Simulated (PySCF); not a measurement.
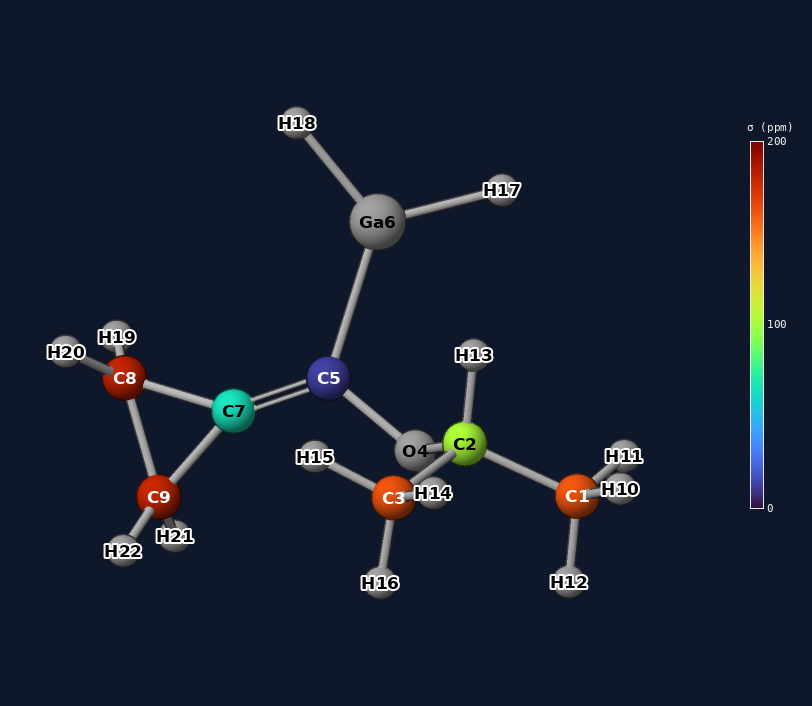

Atoms are coloured by their isotropic NMR shieldings (C only, the others grey). The geometry was computed by an optimisation with GFN2-xTB. No frequency run is at hand to confirm it as a minimum. Level of theory: GIAO PBE0/pcSseg-1 NMR shielding, non-relativistic, gas phase (PySCF 2.14.0).

### Which C atom is the most shielded (lowest chemical shift)?

C8 (181.2 ppm).

### Which C atom is the least shielded (highest chemical shift)?

C5 (12.5 ppm).

### How wide is the range of C shifts?

168.7 ppm.

Give the isotropic NMR shieldings of the C atoms atom by atom.

```tsv
atom	σ (ppm)
C1	161.6
C2	102.2
C3	162.2
C5	12.5
C7	65.0
C8	181.2
C9	179.4
```

The geometry is semi-empirical. Around Ga such bond lengths and angles can be off by a tenth of an ångström or more and by several degrees, and values that hang on the shape move with them.

Run time: the PBE0/pcSseg-1 NMR shielding run behind this (22 atoms in its input) took 71 s of wall time on one thread of Arm Neoverse V1, with a peak memory of 1 GiB. The host was shared with other jobs, which can slow a run.
